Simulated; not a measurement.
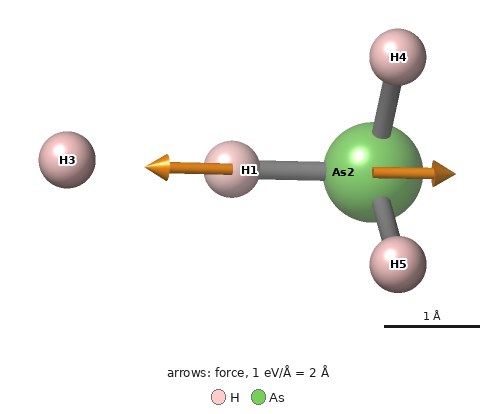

Starting geometry of AsH$_{4}$ (multiplicity 2) with the computed forces as orange arrows. Style: ball-and-stick. Shown face on.

The run was meant to prepare an end point of a later path (reaction) calculation, from a guessed geometry; whether the relaxed structure still is that end point isn't judged here.

Level of theory: UKS B3LYP-D4/def2-SVP.

Input file:
```yaml
crystal:
  periodic: [false, false, false]
  atoms:
    - { symbol: H, position_ang: [-0.112866, -0.444522, -0.608626] }
    - { symbol: As, position_ang: [0.428512, 0.942421, -0.332954] }
    - { symbol: H, position_ang: [-0.858554, -2.208987, -0.492707] }
    - { symbol: H, position_ang: [-0.738629, 1.272891, 0.600568] }
    - { symbol: H, position_ang: [1.281537, 0.438096, 0.833619] }
magnetization:
  spin_polarized: true
  initial_magnetization: 1
basis:
  gaussian: { orbitals: def2-SVP }
hamiltonian:
  xc: b3lyp
  dispersion: d4
relax:
  f_tol: 0.03
  max_steps: 50
```

Run as
```bash
dft run input.yaml --threads 1 --pin off --max-ram 2048MiB --backend cpu --events-out ev --progress --plain --runs-dir out
```

What follows when this structure is relaxed?

Answer. It isn't relaxed: the largest force vector, on H1, is 0.47 eV/Å. The atoms end up moving mostly along the starting forces (cosine between the two patterns 0.92). Over 16 accepted moves (18 points after the start) the energy falls by 119.5 kJ/mol. Largest force component: 0.43 eV/Å at the start, 0.026 eV/Å at the end. The line search rejected the trial steps at points 7, 17 of the run, counted from 0. The forces were under the threshold at step 16 (counted from 0), but the run went on from there. The largest move after the best rigid fit is that of H1, 1.11 Å. By element the largest moves are H 1.11 Å, As 0.61 Å. Some distances before and after: H1–As2 1.514 → 3.225 Å, H1–H3 1.919 → 0.762 Å, As2–H4 1.531 → 1.537 Å. New bonds form: H1–H3 (1.92 → 0.76 Å). Bonds break: H1–As2 (1.51 → 3.23 Å). Cost: 48 s on 1 thread of Arm Neoverse N1 (shared host), peak memory 0.12 GiB.
